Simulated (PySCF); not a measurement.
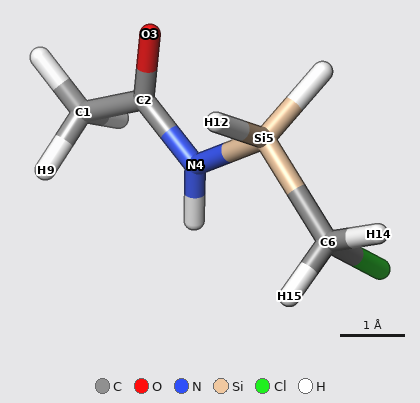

Figure 1. The input geometry (stick view, seen at a tilt; atoms are numbered from 1 in the order of the input).

# Run report: C3H8ClNOSi, spin–spin coupling calculation

The run: spin–spin coupling calculation of C3H8ClNOSi, SMILES CC(=O)N[SiH2]CCl. Method and program: WP04/6-31G indirect spin-spin coupling, non-relativistic, gas phase (PySCF 2.14.0).

The geometry comes from this level: GFN2-xTB. It belongs to a series of runs on one base structure; here: WP04/6-31G; grid level 3. Figures and captions count atoms from 1; the log counts them from 0 in places.

## Input
```
{"job": {"kind": "j", "xc": "WP04", "basis": "6-31G", "grid": 3}, "charge": 0, "multiplicity": 1}
C      2.685484     0.239814    -0.359901
C      1.383366    -0.497449    -0.214850
O      1.279440    -1.705007    -0.112537
N      0.247956     0.231815    -0.200509
Si    -1.167472    -0.789100    -0.084453
C     -2.597366     0.484377    -0.072846
Cl    -2.515426     1.472561    -1.554729
H      3.514082    -0.451631    -0.237930
H      2.753764     1.032074     0.382556
H      2.737031     0.689717    -1.350024
H      0.276559     1.231681    -0.321330
H     -1.181669    -1.492446     1.193381
H     -1.284364    -1.612983    -1.279607
H     -3.566497    -0.004132    -0.077848
H     -2.569303     1.178698     0.763059
```

The first line tells a small driver script what to run in PySCF; the rest is the geometry in Å.

Launch command:
```bash
OMP_NUM_THREADS=1 python <driver script> task.json out
```

## The program's output
```
coarse grid: 13616 points
cycle   1  E = -1011.6152187088  dE =  9.691e-01  |g| = 1.130e+00  |ddm| = 3.845e+00
cycle   2  E = -1010.3774029815  dE =  1.238e+00  |g| = 2.525e+00  |ddm| = 5.205e+00
cycle   3  E = -1011.8256662428  dE = -1.448e+00  |g| = 5.411e-01  |ddm| = 4.625e+00
cycle   4  E = -1011.8895227128  dE = -6.386e-02  |g| = 1.718e-01  |ddm| = 6.827e-01
cycle   5  E = -1011.8949515853  dE = -5.429e-03  |g| = 6.420e-02  |ddm| = 1.767e-01
cycle   6  E = -1011.8959755410  dE = -1.024e-03  |g| = 1.052e-02  |ddm| = 7.102e-02
cycle   7  E = -1011.8960028683  dE = -2.733e-05  |g| = 3.136e-03  |ddm| = 1.561e-02
cycle   8  E = -1011.8960055569  dE = -2.689e-06  |g| = 6.918e-04  |ddm| = 4.798e-03
final grid: 186864 points
cycle   9  E = -1011.7957874700  dE = -1.365e-05  |g| = 9.162e-03  |ddm| = 2.796e-02
cycle  10  E = -1011.7957325354  dE =  5.493e-05  |g| = 1.837e-02  |ddm| = 2.525e-02
cycle  11  E = -1011.7958046874  dE = -7.215e-05  |g| = 3.525e-03  |ddm| = 2.018e-02
cycle  12  E = -1011.7958074103  dE = -2.723e-06  |g| = 3.202e-04  |ddm| = 3.921e-03
cycle  13  E = -1011.7958074396  dE = -2.931e-08  |g| = 1.080e-04  |ddm| = 5.187e-04
cycle  14  E = -1011.7958074426  dE = -2.988e-09  |g| = 2.004e-05  |ddm| = 1.363e-04
cycle  15  E = -1011.7958074427  dE = -1.094e-10  |g| = 8.124e-06  |ddm| = 3.513e-05
```

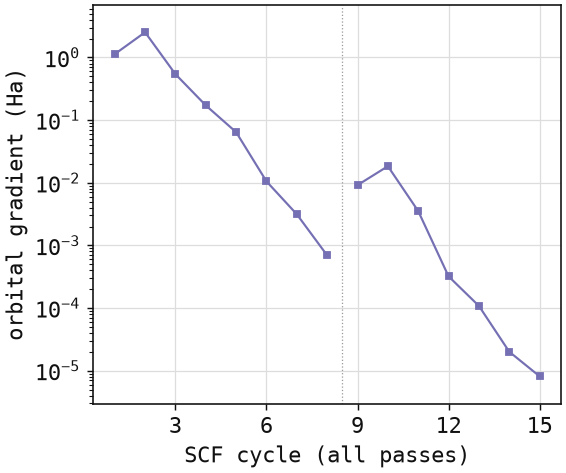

Figure 2. Convergence of the self-consistent field: orbital gradient against the SCF cycle. The dotted line marks the change from a coarse to the final integration grid. The first 8 cycles use a coarse grid, the final grid takes over at cycle 9, and the field converges after 15 cycles in all.

```
converged SCF energy = -1011.7958074427

Indirect spin-spin couplings (Hz)
  i      j    bonds     total        FC       PSO       DSO        SD
  0 C    1 C    1     58.253    59.119    -1.155     0.289         -
  0 C    2 O    2     -1.713    -2.649     0.907     0.029         -
  0 C    3 N    2     -5.391    -5.614     0.210    -0.004     0.017
  0 C    4 Si   3     -2.056    -2.005    -0.038     0.052    -0.066
  0 C    5 C    4     -0.224    -0.203     0.022    -0.042         -
  0 C    7 H    1    163.796   162.108     0.948     0.739         -
  0 C    8 H    1    154.505   152.628     1.108     0.769         -
  0 C    9 H    1    154.298   152.433     1.097     0.768         -
  0 C   10 H    3     -0.090    -0.164    -0.045     0.119         -
  1 C    2 O    1     20.696     7.660    13.206    -0.170         -
  1 C    3 N    1    -12.012   -15.156     3.336    -0.153    -0.038
  1 C    4 Si   2      0.962     0.851     0.066    -0.016     0.061
  1 C    5 C    3      1.583     1.621     0.017    -0.054         -
  1 C    7 H    2     -7.991    -7.861    -0.197     0.067         -
  1 C    8 H    2     -6.477    -6.545    -0.034     0.102         -
  1 C    9 H    2     -6.963    -7.108     0.022     0.123         -
  1 C   10 H    2     -0.051     1.472    -1.198    -0.325         -
  1 C   11 H    3      0.470     0.705    -0.191    -0.044         -
  1 C   12 H    3      0.683     0.887    -0.185    -0.020         -
  1 C   14 H    4     -0.360    -0.212     0.027    -0.174         -
  2 O    3 N    2      1.490     2.983    -2.183    -0.004     0.694
  2 O    4 Si   3      1.626     0.449     0.766     0.023     0.388
  2 O    5 C    4     -1.535    -1.613     0.044     0.034         -
  2 O    7 H    3     -0.333    -0.740     0.420    -0.012         -
  2 O    8 H    3     -1.576    -2.032     0.212     0.244         -
  2 O    9 H    3     -1.514    -1.881     0.161     0.207         -
  2 O   10 H    3     -0.150    -1.603     1.038     0.414         -
  2 O   11 H    4     -2.082    -2.083     0.117    -0.117         -
  2 O   12 H    4     -1.855    -1.850     0.110    -0.115         -
  2 O   13 H    5      0.277     0.135     0.007     0.135         -
  3 N    4 Si   1     17.366    18.153    -1.331     0.059     0.484
  3 N    5 C    2     -2.445    -2.458     0.025    -0.019     0.007
  3 N    7 H    3     -1.837    -1.937    -0.059     0.174    -0.015
  3 N    8 H    3      0.042     0.007     0.057    -0.043     0.021
  3 N    9 H    3      0.004    -0.042     0.045    -0.014     0.016
  3 N   10 H    1    -85.045   -82.068    -2.234    -0.573    -0.170
  3 N   11 H    2     -0.735    -0.755    -0.039     0.056     0.003
  3 N   12 H    2     -0.661    -0.667    -0.044     0.048     0.003
  3 N   13 H    3     -2.308    -2.400    -0.043     0.138    -0.004
  3 N   14 H    3      0.119     0.185    -0.018    -0.058     0.010
  4 Si   5 C    1    -51.646   -51.113     1.030    -0.121    -1.442
  4 Si   7 H    4     -1.267    -1.371    -0.109     0.222    -0.009
  4 Si   8 H    4      0.338     0.303    -0.086     0.172    -0.051
  4 Si   9 H    4      0.637     0.577    -0.073     0.165    -0.031
  4 Si  10 H    2     -2.537    -3.098     0.297     0.310    -0.047
  4 Si  11 H    1   -247.912  -248.567     1.542    -0.426    -0.461
  4 Si  12 H    1   -266.453  -267.056     1.535    -0.446    -0.486
  4 Si  13 H    2      3.254     3.201     0.131     0.029    -0.107
  4 Si  14 H    2      5.982     5.850     0.148     0.047    -0.063
  5 C    7 H    5      0.177     0.312     0.081    -0.215         -
  5 C   10 H    3      0.472     0.290    -0.011     0.193         -
  5 C   11 H    2     12.154    12.182     0.028    -0.056         -
  5 C   12 H    2      3.493     3.602    -0.037    -0.072         -
  5 C   13 H    1    160.788   159.483     0.290     1.014         -
  5 C   14 H    1    164.377   163.074     0.272     1.030         -
  7 H    8 H    2    -22.214   -20.717     1.084    -2.580         -
  7 H    9 H    2    -23.865   -22.441     1.100    -2.524         -
  7 H   10 H    4     -0.678     0.368     0.655    -1.701         -
  7 H   11 H    5     -0.567    -0.049     0.283    -0.801         -
  7 H   12 H    5     -0.603    -0.067     0.304    -0.840         -
  7 H   13 H    6     -0.533     0.092     0.311    -0.935         -
  7 H   14 H    6     -0.496    -0.034     0.275    -0.737         -
  8 H    9 H    2    -25.889   -24.689     1.212    -2.412         -
  8 H   10 H    4      0.429    -0.373    -0.499     1.301         -
  8 H   11 H    5      0.252     0.646     0.168    -0.562         -
  8 H   12 H    5     -0.467     0.305     0.367    -1.139         -
  8 H   13 H    6     -0.590    -0.035     0.257    -0.812         -
  9 H   11 H    5     -0.399     0.412     0.372    -1.183         -
  9 H   12 H    5      0.688     0.948     0.112    -0.373         -
  9 H   13 H    6     -0.620    -0.035     0.255    -0.841         -
  9 H   14 H    6     -0.344    -0.027     0.181    -0.498         -
 10 H   11 H    3      0.600     2.273     0.472    -2.145         -
 10 H   12 H    3     -0.175     1.324     0.428    -1.927         -
 10 H   13 H    4     -1.144    -0.179     0.435    -1.400         -
 10 H   14 H    4      0.744    -0.006    -0.225     0.975         -
 11 H   12 H    2     11.806    13.846     0.075    -2.115         -
 11 H   13 H    3     -0.434    -0.250     0.076    -0.259         -
 11 H   14 H    3     -0.038    -0.019     0.018    -0.038         -
 12 H   13 H    3      0.523     0.585     0.039    -0.101         -
 12 H   14 H    3      7.693     9.399     0.446    -2.153         -
 13 H   14 H    2    -22.489   -21.623     0.944    -1.810         -
```

## Summary

- outcome: converged
- total energy: −1011.795807 hartree
- HOMO: −8.60 eV
- LUMO: −1.78 eV
- dipole moment: 2.64 D
- hardware: 1 CPU thread, shared host
- wall time: 14 s
- peak memory: 0.6 GiB

## Notes

Settings chosen away from the usual ones: WP04/6-31G; grid level 3.

Hardware: one thread of Intel Xeon Platinum 8488C. The machine was shared with other jobs.
